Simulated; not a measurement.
# In on the B site in BAs: how the atoms around it move

In on the B site in BAs, a crystal with space group F4̄3m: charge state −1, in a supercell of 54 atoms whose total spin moment was set to 1 μB. The atoms were relaxed with r²SCAN.

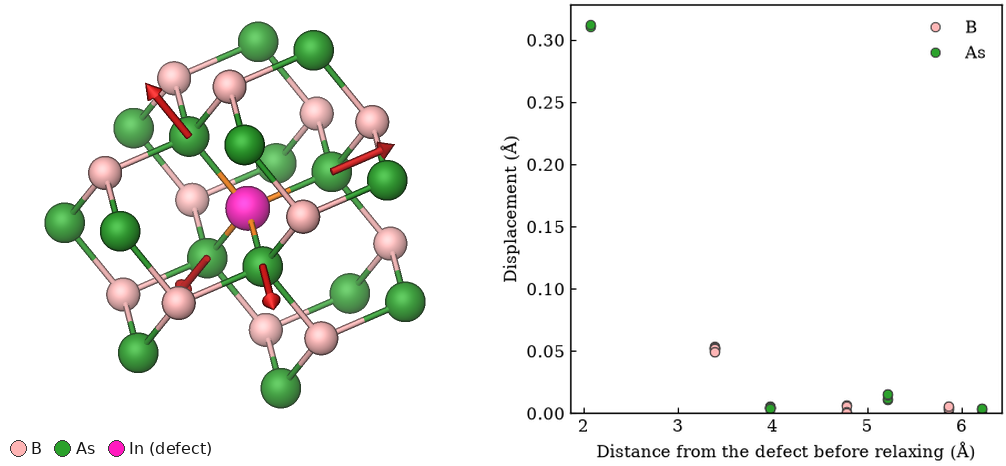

Left: the surroundings of the defect before relaxing, with arrows 5 times as long as the displacements. Right: how far each other atom moves.

The nearest neighbours of the In atom are four As. Their distance from it grows from 2.07 to 2.38 Å on average. The largest displacement of another atom is 0.31 Å; beyond 5.1 Å, half the shortest distance between a defect and its periodic image, no atom moves by more than 0.02 Å.

Run time: 16 min on 4 threads of Arm Neoverse V1, shared host (relaxation of atoms, r2SCAN, spin-polarised, InB26As27, 54 atoms, charge -1, k-mesh 2×2×2, cutoff 500 eV).
